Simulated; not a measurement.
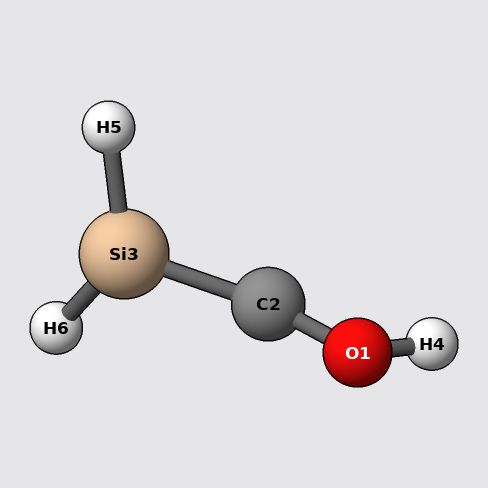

The questions are on Mulliken charges. Charge +1, singlet. Computed geometry: PBE0-D4/def2-TZVP optimisation. No frequency run is at hand to confirm it as a minimum. Properties computed with RKS PBE0-D4/def2-TZVP.

> Which atom carries the highest charge (most positive or least negative)?

H4 (0.42 e).

> And the lowest?

O1 (−0.13 e).

Give the Mulliken charges atom by atom.

| atom | value (e) |
| --- | --- |
| O1 | −0.13 |
| C2 | 0.14 |
| Si3 | 0.27 |
| H4 | 0.42 |
| H5 | 0.14 |
| H6 | 0.14 |

Mulliken values depend strongly on the basis set and can even reverse the polarity of a bond.

Run time: the PBE0-D4/def2-TZVP run behind this (6 atoms in its input) took 13 s on 2 threads of Arm Neoverse V2. The host was shared, and the program was a development build.
